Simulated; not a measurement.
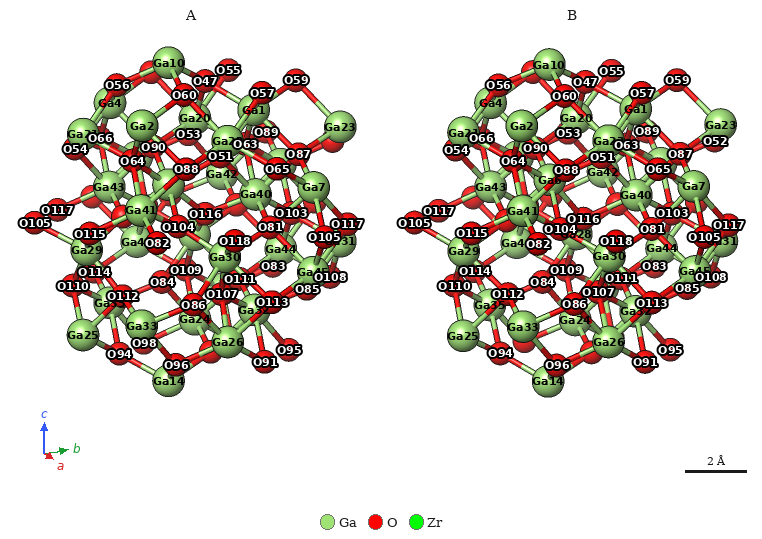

Two geometries of a defect cell of composition Ga₄₆O₇₂Zr, drawn at one scale. One is the start of a relaxation, the other its converged end. Style: ball-and-stick. Shown: the atoms within 5.8 Å of the atom that moves most (axes of the cell of the calculation (origin shifted)), slightly off an axis.

All numbers below come from DFT, PBEsol, PAW, plane waves. Settings: plane-wave cutoff 420 eV; k-point mesh 1 × 1 × 1; mesh shifted by (0.25, 0.25, 0.25); no spin polarisation; atoms relaxed in a fixed cell; force threshold 0.03 eV/Å; at most 80 steps.

Q: Which of the two is the end point?

A: Structure A is the relaxed one. The atoms of the start lie slightly off their symmetric places, so part of the fall in energy undoes that. An O atom moves most: 0.19 Å roughly along [0 1 1]. By element the largest moves are O 0.19 Å, Ga 0.16 Å, Zr 0.07 Å. The cell stays as it was. Some distances before and after: Ga–O 2.135 → 1.956 Å, Ga–O 2.097 → 1.960 Å, Ga–O 2.071 → 2.197 Å, Ga–O 2.066 → 1.952 Å. Bond angles that change, for instance: O–Ga–O 85.0° → 99.0°, O–Ga–O 85.1° → 98.4°, O–Ga–O 85.8° → 99.1°. After 5 geometry steps the energy has fallen by 3.351 eV per cell of the calculation. The largest force component goes from 2.6 to 0.024 eV/Å. The run took 15 s on 1 × NVIDIA GB300 Max-Q with 8 threads of Arm Neoverse-V2, peak memory 2.3 GiB.
